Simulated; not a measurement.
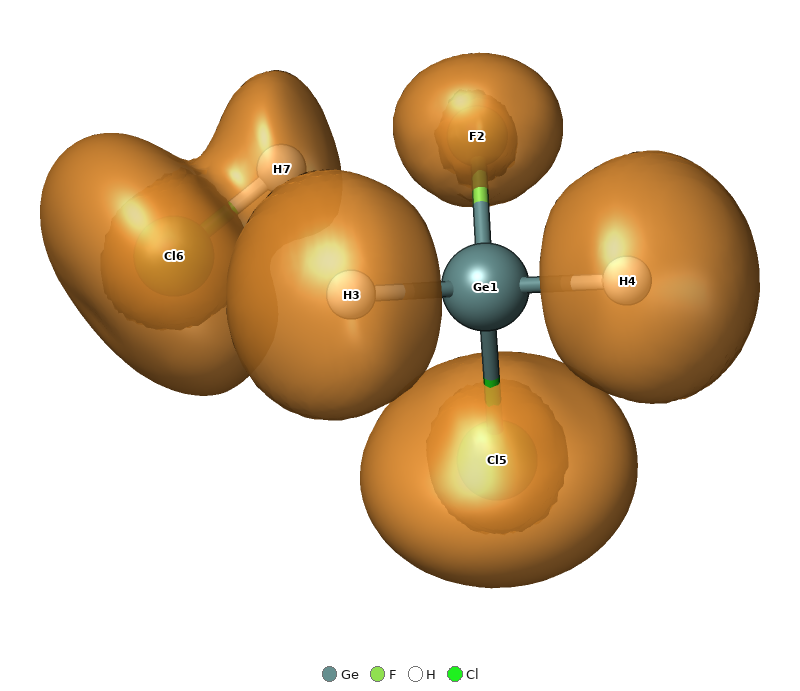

Figure. ClFGeH2···HCl. Isosurface of the ELF at 0.75 (orange), seen at a tilt. Core shells and regions of very low density are left out.

Not at a stationary point (largest force 1.4 eV/Å).

Computed with RKS PBE-D4/def2-SVP.

```json
{"atom": "Ge", "x (Å)": "-0.1086", "y (Å)": "0.1811", "z (Å)": "-0.1010"}
{"atom": "F", "x (Å)": "-0.2302", "y (Å)": "0.1715", "z (Å)": "1.6193"}
{"atom": "H", "x (Å)": "1.3740", "y (Å)": "-0.0277", "z (Å)": "-0.4616"}
{"atom": "H", "x (Å)": "-0.7832", "y (Å)": "1.4941", "z (Å)": "-0.5585"}
{"atom": "Cl", "x (Å)": "-1.3266", "y (Å)": "-1.4527", "z (Å)": "-0.8298"}
{"atom": "Cl", "x (Å)": "1.4621", "y (Å)": "-2.5292", "z (Å)": "1.2912"}
{"atom": "H", "x (Å)": "0.7065", "y (Å)": "-1.6873", "z (Å)": "2.0084"}
```

Question: Where are the electrons localised?

Answer: The surface consists of two regions around hydrogen nuclei, one region wrapped around Cl (its valence shell), one region wrapped around F (its valence shell) and one joined region spread over several atoms (Cl, H), in which their bonds and any lone pairs are merged.

Values along some short contacts:
F2···H7 (2.12 Å): the ELF dips to about 0.05 between them. Ge–F (1.72 Å): the ELF peaks at about 0.80 in the valence shell of F, 0.6 Å from its nucleus, and is about 0.25 at the midpoint.

The PBE-D4/def2-SVP relaxation behind this (7 atoms in its input) took 12 s of wall time on 2 threads of Arm Neoverse V1, with a peak memory of 0.14 GiB. Launch command: `dft run input.yaml --threads 2 --pin off --max-ram 3072MiB --backend cpu --events-out ev --progress --plain --runs-dir out`. The host was shared, and the program was a development build.
